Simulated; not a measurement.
```sh
dft run in.yaml --threads 2 --pin off --events-out ev --progress --plain --max-ram 4352MiB
```

```yaml
crystal:
  periodic: [false, false, false]
  atoms:
    - {symbol: Si, position_ang: [-1.051032, 1.441003, 0.030196]}
    - {symbol: C, position_ang: [-0.077773, -1.179839, 1.029306]}
    - {symbol: Si, position_ang: [1.814158, -0.783174, 0.787500]}
    - {symbol: O, position_ang: [0.084844, 0.000310, 0.512696]}
    - {symbol: H, position_ang: [-0.411267, 1.497003, -1.359138]}
    - {symbol: H, position_ang: [-2.172423, 0.497066, -0.409786]}
    - {symbol: H, position_ang: [1.813493, -1.472360, -0.590764]}
basis:
  gaussian: {orbitals: "def2-TZVPPD.json"}
total_charge: -1
correlation: {method: ccsd_t}
```

Work out the structure from the coordinates.

Formula CH3OSi2(-). The point group is C1. Coordination, clear cases only: 2 Si trigonal pyramidal.

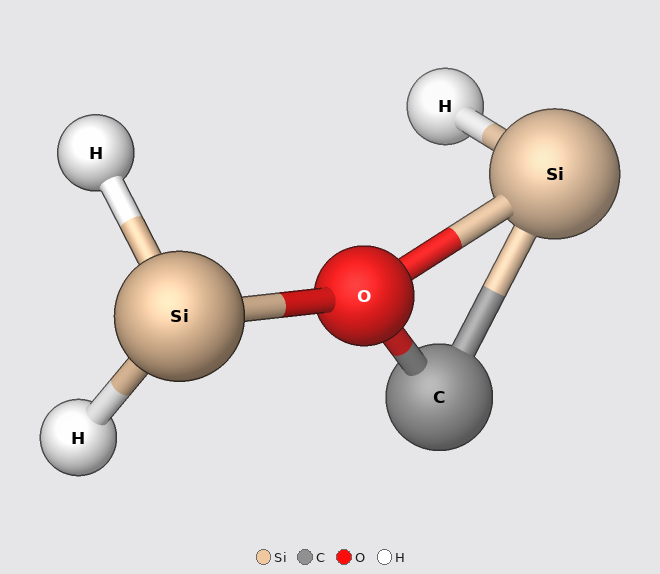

Run time: the CCSD(T)/def2-TZVPPD run behind this (7 atoms in its input) needed 89 s of wall time on 2 threads of Arm Neoverse V2. The host was shared, so the time is rough. The program was a development build.
